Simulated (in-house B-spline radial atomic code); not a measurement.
# Pm²⁺ in a hard spherical wall

Aim: energy and levels of Pm²⁺ squeezed by an impenetrable sphere of shrinking radius. More than one configuration is followed.

The numbers are computed with in-house B-spline radial atomic code version 1 (non-relativistic Hartree-Fock, average of configuration, point nucleus, basis-set limit), except any that are marked as measured or tabulated.

**1. The atom as given**

| Item | Value |
| --- | --- |
| element | promethium (Z = 61) |
| charge | +2 |
| electrons | 59 |
| configuration | [Xe] 4f5 |
| Hamiltonian | non-relativistic |
| nucleus | point |

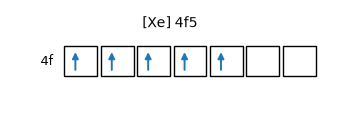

Occupation of the outer shells (arrows by Hund's rule).

The boxes draw the filling by Hund's rule, which heavy ions in jj coupling don't follow; these runs average over all states of the configuration.

**2. Reference run without a wall**

Settings, as recorded:

```ini
Z = 61
electrons = 59.0
configuration = [Xe] 4f5
hamiltonian = nr
method = hf
spin_polarised = False
```

Results of the run (chosen fields of its result record, rounded):

```text
status: converged
scf [iteration, energy, orbital gradient]:
  - [1, -9628.36410332, 0.813]
  - [2, -9640.11159749, 0.689]
  - [3, -9653.46324228, 0.176]
  - [4, -9654.27065602, 0.0601]
  - [5, -9654.33952831, 0.0112]
  - [6, -9654.34393768, 0.0113]
  - [7, -9654.34695691, 0.00324]
  - [8, -9654.34717628, 0.00101]
  - [9, -9654.34720304, 6.73e-05]
  - [10, -9654.34720314, 2.07e-06]
  - [11, -9654.34720314, 7.88e-08]
energy [hartree]: {"total": -9654.34720314, "kinetic": 9654.34721808, "nuclear": -22871.129744, "coulomb": 3778.24933845, "exact_exchange": -215.814015678}
orbitals [hartree, bohr; first row names the columns]:
  - ["name", "occ", "eps", "<r>", "<r^2>", "<1/r>", "r_max", "density_at_nucleus", "spin_orbit_zeta"]
  - ["1s", 2.0, -1581.2763, 0.024879, 0.00082757, 60.462, 0.016495, 70971.0, "-"]
  - ["2s", 2.0, -253.34979, 0.10611, 0.013215, 14.033, 0.09043, 7629.5, "-"]
  - ["2p", 6.0, -239.92635, 0.090226, 0.0098813, 14.023, 0.070583, "-", 12.012]
  - ["3s", 2.0, -57.073827, 0.27479, 0.086097, 5.2732, 0.25272, 1598.1, "-"]
  - ["3p", 6.0, -51.122942, 0.26496, 0.081197, 5.1982, 0.24017, "-", 2.4108]
  - ["3d", 10.0, -40.17821, 0.23655, 0.065679, 5.0766, 0.19287, "-", 0.35427]
  - ["4s", 2.0, -12.329558, 0.62447, 0.43911, 2.2188, 0.58099, 360.05, "-"]
  - ["4p", 6.0, -9.9723879, 0.64245, 0.46834, 2.1214, 0.58947, "-", 0.50714]
  - ["4d", 10.0, -5.7665714, 0.68973, 0.55087, 1.906, 0.60424, "-", 0.061097]
  - ["5s", 2.0, -2.1931937, 1.5492, 2.6922, 0.83397, 1.3793, 52.981, "-"]
  - ["5p", 6.0, -1.4805585, 1.7357, 3.4037, 0.73918, 1.5102, "-", 0.062141]
  - ["4f", 5.0, -1.0010474, 0.93193, 1.1197, 1.3952, 0.62868, "-", 0.0054849]
sum_r [bohr^k]: {"-1": 374.9366, "1": 35.48104, "2": 42.0056}
density_at_nucleus [bohr^-3]: 161222.2
mass_velocity [hartree]: -1149.482
darwin [hartree]: 822.6312
specific_mass_shift [hartree m_e]: -3224.416
```

Wall time 0.19 s (1 thread, shared host).

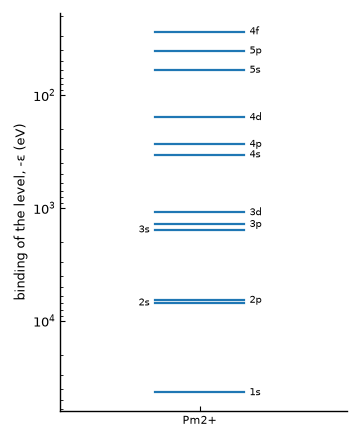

Orbital energies of this run on a logarithmic scale.

**3. Wall at 7.84 bohr, configuration [Xe] 4f5**

The settings differ from step 2 so:

```diff
@@ -6 +6,2 @@
 spin_polarised = False
+wall_radius = 7.84
```

Results of the run:

```text
status: converged
scf [iteration, energy, orbital gradient]:
  - [1, -9628.94812171, 0.813]
  - [2, -9640.17146233, 0.687]
  - [3, -9653.47940441, 0.175]
  - [4, -9654.27400943, 0.058]
  - [5, -9654.3400314, 0.0108]
  - [6, -9654.34415652, 0.0109]
  - [7, -9654.34696364, 0.00318]
  - [8, -9654.34717478, 0.001]
  - [9, -9654.34720087, 6.53e-05]
  - [10, -9654.34720096, 1.88e-06]
  - [11, -9654.34720096, 6.86e-08]
energy [hartree]: {"total": -9654.34720097, "kinetic": 9654.34726, "nuclear": -22871.1302031, "coulomb": 3778.24976676, "exact_exchange": -215.814024644}
orbitals [hartree, bohr; first row names the columns]:
  - ["name", "occ", "eps", "<r>"]
  - ["1s", 2.0, -1581.2763, 0.024879]
  - ["2s", 2.0, -253.34978, 0.10611]
  - ["2p", 6.0, -239.92634, 0.090226]
  - ["3s", 2.0, -57.073819, 0.27479]
  - ["3p", 6.0, -51.122934, 0.26496]
  - ["3d", 10.0, -40.178202, 0.23655]
  - ["4s", 2.0, -12.32955, 0.62447]
  - ["4p", 6.0, -9.9723804, 0.64245]
  - ["4d", 10.0, -5.7665641, 0.68973]
  - ["5s", 2.0, -2.1931887, 1.5492]
  - ["5p", 6.0, -1.4805539, 1.7356]
  - ["4f", 5.0, -1.0010415, 0.93192]
sum_r [bohr^k]: {"-1": 374.9366, "1": 35.48098, "2": 42.00515}
pressure [GPa]: 0.0002271925
energy_minus_base [hartree]: 2.17527304e-06
```

Run time: 0.11 s. Hardware: 1 thread, shared host.

energy_minus_base is the energy less that of the reference run. pressure is −dE/dV on the wall, from the slope of the orbitals there.

**4. Wall at 4.3 bohr, configuration [Xe] 4f5**

The settings differ from step 3 so:

```diff
@@ -6,2 +6,2 @@
 spin_polarised = False
-wall_radius = 7.84
+wall_radius = 4.3
```

Results of the run:

```text
status: converged
scf [iteration, energy, orbital gradient]:
  - [1, -9634.39376114, 0.813]
  - [2, -9642.35381156, 0.634]
  - [3, -9653.77017486, 0.124]
  - [4, -9654.28333266, 0.037]
  - [5, -9654.3130059, 0.00576]
  - [6, -9654.31438658, 0.00603]
  - [7, -9654.31519838, 0.00196]
  - [8, -9654.31527276, 0.000668]
  - [9, -9654.31528367, 3.41e-05]
  - [10, -9654.31528369, 4.57e-07]
energy [hartree]: {"total": -9654.31528369, "kinetic": 9654.67053019, "nuclear": -22872.9324896, "coulomb": 3779.80151855, "exact_exchange": -215.854842814}
orbitals [hartree, bohr; first row names the columns]:
  - ["name", "occ", "eps", "<r>"]
  - ["1s", 2.0, -1581.247, 0.024879]
  - ["2s", 2.0, -253.32118, 0.10611]
  - ["2p", 6.0, -239.89766, 0.090226]
  - ["3s", 2.0, -57.045863, 0.2748]
  - ["3p", 6.0, -51.095005, 0.26496]
  - ["3d", 10.0, -40.150084, 0.23655]
  - ["4s", 2.0, -12.302776, 0.6245]
  - ["4p", 6.0, -9.9457738, 0.64248]
  - ["4d", 10.0, -5.7400109, 0.68987]
  - ["5s", 2.0, -2.1758743, 1.5464]
  - ["5p", 6.0, -1.4616681, 1.7154]
  - ["4f", 5.0, -0.97633329, 0.92863]
sum_r [bohr^k]: {"-1": 374.9661, "1": 35.33888, "2": 41.2471}
pressure [GPa]: 10.45855
energy_minus_base [hartree]: 0.0319194501
```

Run time: 0.1 s. Hardware: 1 thread, shared host.

**5. Wall at 2.42 bohr, configuration [Xe] 4f5**

The settings differ from step 4 so:

```diff
@@ -6,2 +6,2 @@
 spin_polarised = False
-wall_radius = 4.3
+wall_radius = 2.42
```

Results of the run:

```text
status: converged
scf [iteration, energy, orbital gradient]:
  - [1, -9646.25117089, 0.81]
  - [2, -9648.38475818, 0.273]
  - [3, -9650.66896308, 0.0431]
  - [4, -9650.71037505, 0.012]
  - [5, -9650.71081434, 0.00296]
  - [6, -9650.7110708, 0.00101]
  - [7, -9650.71110071, 0.000101]
  - [8, -9650.71110094, 3.76e-06]
  - [9, -9650.71110095, 1.81e-07]
energy [hartree]: {"total": -9650.71110095, "kinetic": 9672.9869232, "nuclear": -22933.6042617, "coulomb": 3827.04624287, "exact_exchange": -217.140005334}
orbitals [hartree, bohr; first row names the columns]:
  - ["name", "occ", "eps", "<r>"]
  - ["1s", 2.0, -1580.2723, 0.024879]
  - ["2s", 2.0, -252.39417, 0.10612]
  - ["2p", 6.0, -238.96395, 0.09023]
  - ["3s", 2.0, -56.161202, 0.27485]
  - ["3p", 6.0, -50.208576, 0.26501]
  - ["3d", 10.0, -39.251922, 0.23665]
  - ["4s", 2.0, -11.508291, 0.62613]
  - ["4p", 6.0, -9.1554829, 0.64495]
  - ["4d", 10.0, -4.9547189, 0.69718]
  - ["5s", 2.0, -1.5149687, 1.3622]
  - ["5p", 6.0, -0.6521725, 1.4069]
  - ["4f", 5.0, -0.23110543, 0.88451]
sum_r [bohr^k]: {"-1": 375.9607, "1": 32.99164, "2": 32.39624}
pressure [GPa]: 3679.877
energy_minus_base [hartree]: 3.63610219
```

Wall time 0.09 s (1 thread, shared host).

**6. Wall at 1.29 bohr, configuration [Xe] 4f5**

The settings differ from step 5 so:

```diff
@@ -6,2 +6,2 @@
 spin_polarised = False
-wall_radius = 2.42
+wall_radius = 1.29
```

Results of the run:

```text
status: converged
scf [iteration, energy, orbital gradient]:
  - [1, -9563.15633211, 0.786]
  - [2, -9564.15867715, 0.0482]
  - [3, -9564.1885922, 0.0183]
  - [4, -9564.19217694, 0.00733]
  - [5, -9564.19271507, 0.0014]
  - [6, -9564.19275107, 0.00032]
  - [7, -9564.19275274, 9.8e-06]
  - [8, -9564.19275274, 3.13e-07]
energy [hartree]: {"total": -9564.19275274, "kinetic": 9963.82240977, "nuclear": -23454.4122674, "coulomb": 4154.02626068, "exact_exchange": -227.629155757}
orbitals [hartree, bohr; first row names the columns]:
  - ["name", "occ", "eps", "<r>"]
  - ["1s", 2.0, -1571.9991, 0.024882]
  - ["2s", 2.0, -244.79209, 0.1062]
  - ["2p", 6.0, -231.25145, 0.090308]
  - ["3s", 2.0, -49.482517, 0.27653]
  - ["3p", 6.0, -43.478053, 0.26686]
  - ["3d", 10.0, -32.329881, 0.23919]
  - ["4s", 2.0, -6.748773, 0.62863]
  - ["4p", 6.0, -4.374687, 0.64032]
  - ["4d", 10.0, -0.008239286, 0.6625]
  - ["5s", 2.0, 8.7815573, 0.79896]
  - ["5p", 6.0, 10.498755, 0.78791]
  - ["4f", 5.0, 5.1400012, 0.6754]
sum_r [bohr^k]: {"-1": 384.4986, "1": 26.77674, "2": 18.1681}
pressure [GPa]: 435849.0
energy_minus_base [hartree]: 90.1544504
```

It took 0.07 s on 1 thread, shared host.

**7. Wall at 7.84 bohr, configuration [Kr] 4d9 4f6 5s2 5p6**

Settings, as recorded:

```ini
Z = 61
electrons = 59.0
configuration = [Kr] 4d9 4f6 5s2 5p6
hamiltonian = nr
method = hf
spin_polarised = False
wall_radius = 7.84
```

Results of the run:

```text
status: converged
scf [iteration, energy, orbital gradient]:
  - [1, -9617.83311286, 0.814]
  - [2, -9631.45829345, 0.816]
  - [3, -9648.53545132, 0.21]
  - [4, -9649.59433005, 0.0681]
  - [5, -9649.6890734, 0.0103]
  - [6, -9649.694121, 0.0117]
  - [7, -9649.69732512, 0.00339]
  - [8, -9649.69753508, 0.00128]
  - [9, -9649.69757779, 7.89e-05]
  - [10, -9649.69757794, 1.92e-06]
  - [11, -9649.69757794, 3.56e-08]
energy [hartree]: {"total": -9649.69757794, "kinetic": 9649.69762203, "nuclear": -22855.6243219, "coulomb": 3770.71771442, "exact_exchange": -214.488592535}
orbitals [hartree, bohr; first row names the columns]:
  - ["name", "occ", "eps", "<r>"]
  - ["1s", 2.0, -1581.5362, 0.024879]
  - ["2s", 2.0, -253.57742, 0.1061]
  - ["2p", 6.0, -240.16247, 0.090214]
  - ["3s", 2.0, -57.202818, 0.27468]
  - ["3p", 6.0, -51.257333, 0.26483]
  - ["3d", 10.0, -40.323416, 0.23671]
  - ["4s", 2.0, -12.379005, 0.62367]
  - ["4p", 6.0, -10.008882, 0.64149]
  - ["4d", 9.0, -5.855597, 0.68732]
  - ["4f", 6.0, -1.0368262, 0.91784]
  - ["5s", 2.0, -2.206154, 1.5433]
  - ["5p", 6.0, -1.489622, 1.7281]
sum_r [bohr^k]: {"-1": 374.6824, "1": 35.5527, "2": 42.08496}
pressure [GPa]: 0.0002020815
energy_minus_base [hartree]: 4.6496252
```

Run time: 0.14 s. Hardware: 1 thread, shared host.

**8. Wall at 4.3 bohr, configuration [Kr] 4d9 4f6 5s2 5p6**

The settings differ from step 7 so:

```diff
@@ -6,2 +6,2 @@
 spin_polarised = False
-wall_radius = 7.84
+wall_radius = 4.3
```

Results of the run:

```text
status: converged
scf [iteration, energy, orbital gradient]:
  - [1, -9625.04555414, 0.813]
  - [2, -9634.1137277, 0.772]
  - [3, -9648.93995585, 0.147]
  - [4, -9649.62055163, 0.0435]
  - [5, -9649.66451173, 0.00571]
  - [6, -9649.66625557, 0.00486]
  - [7, -9649.66674708, 0.000715]
  - [8, -9649.66675752, 0.000879]
  - [9, -9649.66677689, 4.33e-05]
  - [10, -9649.66677693, 4.98e-07]
energy [hartree]: {"total": -9649.66677693, "kinetic": 9650.01176759, "nuclear": -22857.3526055, "coulomb": 3772.20236453, "exact_exchange": -214.528303597}
orbitals [hartree, bohr; first row names the columns]:
  - ["name", "occ", "eps", "<r>"]
  - ["1s", 2.0, -1581.508, 0.024879]
  - ["2s", 2.0, -253.55007, 0.1061]
  - ["2p", 6.0, -240.13503, 0.090214]
  - ["3s", 2.0, -57.176156, 0.27468]
  - ["3p", 6.0, -51.230694, 0.26483]
  - ["3d", 10.0, -40.296584, 0.23671]
  - ["4s", 2.0, -12.353405, 0.62369]
  - ["4p", 6.0, -9.9834363, 0.64152]
  - ["4d", 9.0, -5.8301651, 0.68744]
  - ["4f", 6.0, -1.0129621, 0.91532]
  - ["5s", 2.0, -2.1894664, 1.5406]
  - ["5p", 6.0, -1.4714062, 1.7085]
sum_r [bohr^k]: {"-1": 374.7107, "1": 35.41615, "2": 41.3566}
pressure [GPa]: 10.15624
energy_minus_base [hartree]: 4.68042621
```

Run time: 0.11 s. Hardware: 1 thread, shared host.

(Part 1 of 2 ends here.)
